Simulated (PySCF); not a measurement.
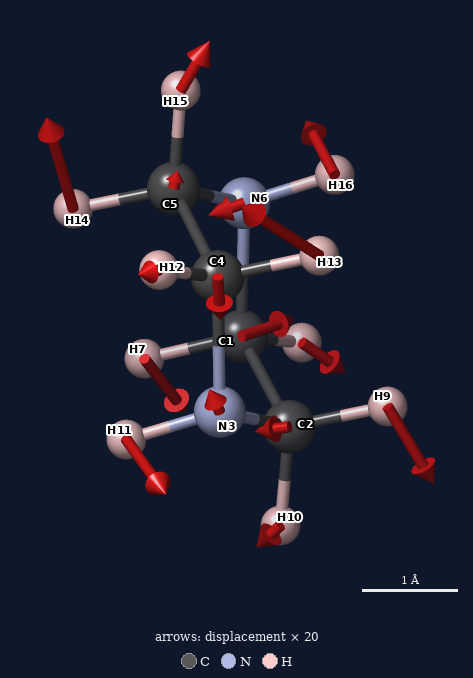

A relaxation of C4H10N2. The starting structure is drawn; red arrows show the displacements, magnified 20 times. The two geometries are superimposed by the best rigid fit.

A ball-and-stick model, seen from a free direction.

The start comes from GFN2-xTB. Its atoms were then displaced at random by about 0.01 Å.

Level of theory: PySCF, PBE0-D3(BJ)/def2-SVP geometry optimisation, gas phase. 

Question: Which element moves most?

Answer: Hydrogen: up to 0.074 Å, against 0.041 Å for carbon.

Question: What happened in the run?

Answer: The energy falls by 15.7 kJ/mol in 7 geometry steps. An H atom moves most after the best rigid fit: 0.074 Å. By element the largest moves are H 0.074 Å, C 0.041 Å, N 0.020 Å. Some distances before and after: C–N 1.494 → 1.452 Å, C–H 1.070 → 1.103 Å, C–H 1.088 → 1.107 Å, H–N 1.037 → 1.019 Å. Bond angles that change, for instance: H–C–H 111.8° → 106.4°, N–C–H 103.9° → 107.9°, N–C–H 105.7° → 109.2°.

The PBE0-D3(BJ)/def2-SVP geometry optimisation behind this (16 atoms in its input) needed 53 s of wall time on one thread of Arm Neoverse V1, with a peak memory of 0.59 GiB. The host was shared, so the time is rough.
